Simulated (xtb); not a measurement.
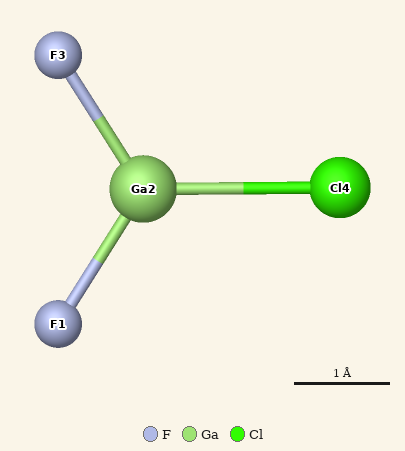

*The structure (ball-and-stick view, seen on its broad side; atoms are numbered from 1 in the order of the input). Sticks mark near contacts.*

Bond lengths as drawn: Cl–Ga 2.08 Å and F–Ga 1.68 Å.

## Frequency calculation of GaClF2

System: GaClF2, SMILES [F][Ga]([F])[Cl].
Method: GFN1-xTB (xtb 6.7.1).

The geometry was optimised with GFN1-xTB.

Input (struc.xyz):
```
4
start
F     -0.86944    -0.45478     1.41528
Ga     0.02722    -0.03765     0.05258
F      1.62045    -0.58192     0.03540
Cl    -0.77823     1.07434    -1.50327
```

File input.inp:
```
$hess
   step=0.1
$end
```

Machine: 1 thread of Intel Xeon @ 2.50GHz (Skylake/Cascade Lake), 189 GiB of memory available, shared host.

Run as:
```bash
xtb --gfn 1 --hess --input input.inp --parallel 1 -- struc.xyz > out.txt 2> xtb.err
```

The program's output:
```
* xtb version 6.7.1
   ID    Z sym.   atoms
    1    9 F      1, 3
    2   31 Ga     2
    3   17 Cl     4

           -------------------------------------------------
          |                Calculation Setup                |
           -------------------------------------------------

          program call               : xtb --gfn 1 --hess --input input.inp --parallel 1 -- struc.xyz
          coordinate file            : struc.xyz
          omp threads                :                     1

           -------------------------------------------------
          |                 G F N 1 - x T B                 |
           -------------------------------------------------

      * Hamiltonian:
        H0-scaling (s, p, d)           1.850000    2.250000    2.000000
        zeta-weighting                 0.000000
      * Dispersion:
        s8                             2.400000
        a1                             0.630000
        a2                             5.000000
        s9                             0.000000
      * Repulsion:
        kExp                           1.500000
        rExp                           1.000000
      * Coulomb:
        alpha                          2.000000
        third order                    atomic
        anisotropic                    false
      * Halogen bond correction:
        rad-scale                      1.300000
        damping                        0.440000

          ...................................................
          :                      SETUP                      :
          :.................................................:
          :  # basis functions                  28          :
          :  # atomic orbitals                  26          :
          :  # shells                           10          :
          :  # electrons                        24          :
          :  # halogen bonds                     0          :
          :  max. iterations                   250          :
          :  Hamiltonian                  GFN1-xTB          :
          :  restarted?                      false          :
          :  GBSA solvation                  false          :
          :  PC potential                    false          :
          :  electronic temp.          300.0000000     K    :
          :  accuracy                    1.0000000          :
          :  -> integral cutoff          0.2500000E+02      :
          :  -> integral neglect         0.1000000E-07      :
          :  -> SCF convergence          0.1000000E-05 Eh   :
          :  -> wf. convergence          0.2000000E-04 e    :
          :  Broyden damping             0.4000000          :
          :  net charge                          0          :
          :  unpaired electrons                  0          :
          ...................................................

 iter      E             dE          RMSdq      gap      omega  full diag
   1    -16.0174014 -0.160174E+02  0.528E+00    5.73       0.0  T
   2    -16.0223682 -0.496681E-02  0.308E+00    6.05       1.0  T
   3    -16.0223423  0.258143E-04  0.409E-01    6.12       1.0  T
   4    -16.0224096 -0.672708E-04  0.537E-02    6.06       1.0  T
   5    -16.0224229 -0.132809E-04  0.560E-03    6.07       8.9  T
   6    -16.0224229 -0.196009E-08  0.197E-03    6.07      25.4  T
   7    -16.0224229 -0.698819E-08  0.279E-05    6.07    1789.3  T
   8    -16.0224229  0.994760E-13  0.102E-05    6.07    4916.9  T

   *** convergence criteria satisfied after 8 iterations ***

         #    Occupation            Energy/Eh            Energy/eV
      -------------------------------------------------------------
         1        2.0000           -0.9406945             -25.5976
       ...           ...                  ...                  ...
         6        2.0000           -0.5253214             -14.2947
         7        2.0000           -0.5238323             -14.2542
         8        2.0000           -0.5113328             -13.9141
         9        2.0000           -0.5049964             -13.7417
        10        2.0000           -0.4987901             -13.5728
        11        2.0000           -0.4975416             -13.5388
        12        2.0000           -0.4916516             -13.3785 (HOMO)
        13                         -0.2686175              -7.3095 (LUMO)
        14                         -0.1462838              -3.9806
        15                         -0.1023138              -2.7841
        16                         -0.0896948              -2.4407
        17                         -0.0798281              -2.1722
       ...                                ...                  ...
        26                          0.4502511              12.2520
      -------------------------------------------------------------
                  HL-Gap            0.2230341 Eh            6.0691 eV
             Fermi-level           -0.3801346 Eh          -10.3440 eV

 SCC (total)                   0 d,  0 h,  0 min,  0.011 sec
 SCC setup                      ...        0 min,  0.000 sec (  1.815%)
 Dispersion                     ...        0 min,  0.000 sec (  0.537%)
 classical contributions        ...        0 min,  0.000 sec (  0.278%)
 integral evaluation            ...        0 min,  0.003 sec ( 25.855%)
 iterations                     ...        0 min,  0.004 sec ( 31.643%)
 molecular gradient             ...        0 min,  0.004 sec ( 36.394%)
 printout                       ...        0 min,  0.000 sec (  3.095%)

         :::::::::::::::::::::::::::::::::::::::::::::::::::::
         ::                     SUMMARY                     ::
         :::::::::::::::::::::::::::::::::::::::::::::::::::::
         :: total energy             -15.996949097621 Eh    ::
         :: gradient norm              0.000035911813 Eh/a0 ::
         :: HOMO-LUMO gap              6.069065913170 eV    ::
         ::.................................................::
         :: SCC energy               -16.022422907874 Eh    ::
         :: -> electrostatic           0.048604700265 Eh    ::
         :: repulsion energy           0.026293536482 Eh    ::
         :: dispersion energy         -0.000819726229 Eh    ::
         :: halogen bond corr.         0.000000000000 Eh    ::
         :: add. restraining           0.000000000000 Eh    ::
         :: total charge               0.000000000000 e     ::
         :::::::::::::::::::::::::::::::::::::::::::::::::::::

           -------------------------------------------------
          |                Numerical Hessian                |
           -------------------------------------------------
step length          :   0.10000
SCC accuracy         :   0.30000
Hessian scale factor :   1.00000
frozen atoms in %    :   0.00000    0
RMS gradient         :   0.00004
estimated CPU  time      0.00 min

writing file <hessian>.

 projected vibrational frequencies (cm⁻¹)
eigval :       -0.00    -0.00     0.00     0.00     0.00     0.00
eigval :      106.72   121.23   159.57   451.70   574.33   602.52
           -------------------------------------------------
          |                Property Printout                |
           -------------------------------------------------

    * Orbital Energies and Occupations

         #    Occupation            Energy/Eh            Energy/eV
      -------------------------------------------------------------
         1        2.0000           -0.9406945             -25.5976
         2        2.0000           -0.8138715             -22.1466
         3        2.0000           -0.8053096             -21.9136
         4        2.0000           -0.5799988             -15.7826
         5        2.0000           -0.5284635             -14.3802
         6        2.0000           -0.5253214             -14.2947
         7        2.0000           -0.5238323             -14.2542
         8        2.0000           -0.5113328             -13.9141
         9        2.0000           -0.5049964             -13.7417
Molecule has the following symmetry elements: (C2) 2*(sigma)
It seems to be the C2v point group
        10        2.0000           -0.4987901             -13.5728
        11        2.0000           -0.4975415             -13.5388
        12        2.0000           -0.4916516             -13.3785 (HOMO)
        13                         -0.2686176              -7.3095 (LUMO)
        14                         -0.1462839              -3.9806
        15                         -0.1023139              -2.7841
        16                         -0.0896948              -2.4407
        17                         -0.0798281              -2.1722
        18                         -0.0651474              -1.7728
        19                         -0.0643390              -1.7508
        20                         -0.0625953              -1.7033
        21                         -0.0315143              -0.8575
        22                         -0.0247028              -0.6722
        23                         -0.0057801              -0.1573
       ...                                ...                  ...
        26                          0.4502510              12.2520
      -------------------------------------------------------------
                  HL-Gap            0.2230340 Eh            6.0691 eV
             Fermi-level           -0.3801346 Eh          -10.3440 eV

  Mulliken/CM5 charges         n(s)   n(p)   n(d)
     1F    -0.31662 -0.33370   1.786  5.531  0.000
     2Ga    0.68057  0.70420   0.922  0.937  0.460
     3F    -0.31661 -0.33370   1.786  5.531  0.000
     4Cl   -0.04734 -0.03681   1.890  5.163 -0.006

Wiberg/Mayer (AO) data.
largest (>0.10) Wiberg bond orders for each atom

 ---------------------------------------------------------------------------
     #   Z sym  total        # sym  WBO       # sym  WBO       # sym  WBO
 ---------------------------------------------------------------------------
     1   9 F    1.177 --     2 Ga   1.034
     2  31 Ga   3.416 --     4 Cl   1.348     3 F    1.034     1 F    1.034
     3   9 F    1.177 --     2 Ga   1.034
     4  17 Cl   1.511 --     2 Ga   1.348
 ---------------------------------------------------------------------------

Topologies differ in total number of bonds
Writing topology from bond orders to xtbtopo.mol

 dipole moment from electron density (au)
     X       Y       Z
  -0.1883   0.2598  -0.3638  total (Debye):    1.233

           -------------------------------------------------
          |               Frequency Printout                |
           -------------------------------------------------
 projected vibrational frequencies (cm⁻¹)
eigval :       -0.00    -0.00     0.00     0.00     0.00     0.00
eigval :      106.72   121.23   159.57   451.70   574.33   602.52
 reduced masses (amu)
   1: 33.51   2: 41.77   3: 34.71   4: 45.08   5: 33.66   6: 32.77   7: 44.88   8: 34.72
   9: 25.55  10: 37.39  11: 32.47  12: 33.03
 IR intensities (km·mol⁻¹)
   1:  0.11   2:  0.04   3:  0.16   4:  0.00   5:  0.04   6:  0.28   7: 61.19   8: 20.15
   9: 37.80  10: 18.33  11:131.85  12:119.51
 Raman intensities (Ä⁴*amu⁻¹)
   1:  0.00   2:  0.00   3:  0.00   4:  0.00   5:  0.00   6:  0.00   7:  0.00   8:  0.00
   9:  0.00  10:  0.00  11:  0.00  12:  0.00
 output can be read by thermo (or use thermo option).
 writing <g98.out> molden fake output.
 recommended (thermochemical) frequency scaling factor: 1.0
           -------------------------------------------------
          |             Thermodynamic Functions             |
           -------------------------------------------------

c2v symmetry found (for desy threshold:  0.10E+00) used in thermo

          ...................................................
          :                      SETUP                      :
          :.................................................:
          :  # frequencies                           6      :
          :  # imaginary freq.                       0      :
          :  linear?                             false      :
          :  only rotor calc.                    false      :
          :  symmetry                              c2v      :
          :  rotational number                       2      :
          :  scaling factor                  1.0000000      :
          :  rotor cutoff                   50.0000000 cm⁻¹ :
          :  imag. cutoff                  -20.0000000 cm⁻¹ :
          :.................................................:

    mode    ω/cm⁻¹     T·S(HO)/kcal·mol⁻¹    T·S(FR)/kcal·mol⁻¹   T·S(vib)
   ------------------------------------------------------------------------
       1    106.72    -0.99215 ( 95.40%)    -0.83166 (  4.60%)    -0.98477
       2    121.23    -0.91852 ( 97.19%)    -0.79394 (  2.81%)    -0.91501
       3    159.57    -0.76173 ( 99.05%)    -0.71258 (  0.95%)    -0.76126
   ------------------------------------------------------------------------

   temp. (K)  partition function   enthalpy   heat capacity  entropy
                                   cal/mol     cal/K/mol   cal/K/mol   J/K/mol
 298.15  VIB   13.3                 1656.085      9.159     10.658
         ROT  0.696E+05              888.752      2.981     25.139
         INT  0.924E+06             2544.838     12.140     35.796
         TR   0.166E+28             1481.254      4.968     40.769
         TOT                        4026.0915    17.1081    76.5656   320.3506

       T/K    H(0)-H(T)+PV         H(T)/Eh          T*S/Eh         G(T)/Eh
   ------------------------------------------------------------------------
    298.15    0.641599E-02    0.110089E-01    0.363788E-01   -0.253699E-01
   ------------------------------------------------------------------------

         :::::::::::::::::::::::::::::::::::::::::::::::::::::
         ::                  THERMODYNAMIC                  ::
         :::::::::::::::::::::::::::::::::::::::::::::::::::::
         :: total free energy         -16.022318960743 Eh   ::
         ::.................................................::
         :: total energy              -15.996949097621 Eh   ::
         :: zero point energy           0.004592958844 Eh   ::
         :: G(RRHO) w/o ZPVE           -0.029962821966 Eh   ::
         :: G(RRHO) contrib.           -0.025369863122 Eh   ::
         :::::::::::::::::::::::::::::::::::::::::::::::::::::

           -------------------------------------------------
          | TOTAL ENERGY              -15.996949097621 Eh   |
          | TOTAL ENTHALPY            -15.985940153604 Eh   |
          | TOTAL FREE ENERGY         -16.022318960743 Eh   |
          | GRADIENT NORM               0.000035899817 Eh/α |
          | HOMO-LUMO GAP               6.069063968823 eV   |
           -------------------------------------------------

------------------------------------------------------------------------
------------------------------------------------------------------------
 total:
 *  cpu-time:     0 d,  0 h,  0 min,  0.253 sec
 * ratio c/w:     0.906 speedup
 SCF:
 *  cpu-time:     0 d,  0 h,  0 min,  0.011 sec
 * ratio c/w:     0.973 speedup
 analytical hessian:
 *  cpu-time:     0 d,  0 h,  0 min,  0.224 sec
 * ratio c/w:     0.898 speedup
```

File vibspectrum:
```
$vibrational spectrum
#  mode     symmetry     wave number   IR intensity    selection rules
#                         cm**(-1)      (km*mol⁻¹)        IR
     1                      -0.00         0.00000          -
     2                      -0.00         0.00000          -
     3                       0.00         0.00000          -
     4                       0.00         0.00000          -
     5                       0.00         0.00000          -
     6                       0.00         0.00000          -
     7        a            106.72        61.18748         YES
     8        a            121.23        20.15207         YES
     9        a            159.57        37.79759         YES
    10        a            451.70        18.33232         YES
    11        a            574.33       131.84966         YES
    12        a            602.52       119.50842         YES
$end
```

Standard error:
```
normal termination of xtb
```

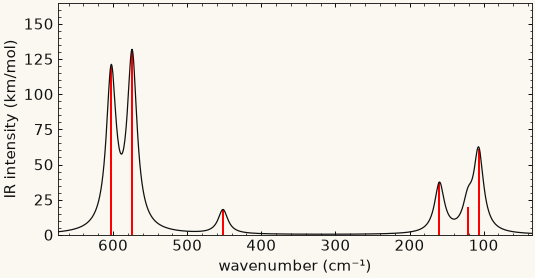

*Harmonic infrared spectrum, unscaled: sticks (degenerate modes added up, dark ones marked on the axis) with a Lorentzian envelope of 16 cm⁻¹ full width, scaled to the tallest stick.*

6 modes from 107 to 603 cm⁻¹, none imaginary. The strongest line is at 574 cm⁻¹ (132 km/mol). All modes, in cm⁻¹ (km/mol): 107 (61), 121 (20), 160 (38), 452 (18.3), 574 (132), 603 (120).

Results in brief:

- outcome: converged
- electrons treated: 24
- total energy: −15.996949 hartree
- dispersion energy: −0.000820 hartree
- basis functions: 28
- HOMO: −13.38 eV
- LUMO: −7.31 eV
- zero-point energy: 0.004593 hartree
- dipole moment: 1.23 D
- wavenumbers, lowest and highest: 107 and 603 cm⁻¹
- peak memory: 0.07 GiB

Settings chosen away from the usual ones: method = gfn1-xtb; task = frequencies; x = {"hess_step": 0.1}; geo = {"prev": "A"}. These settings are looser than, or depart from, a standard set-up, so the numbers are not reference values for this system.
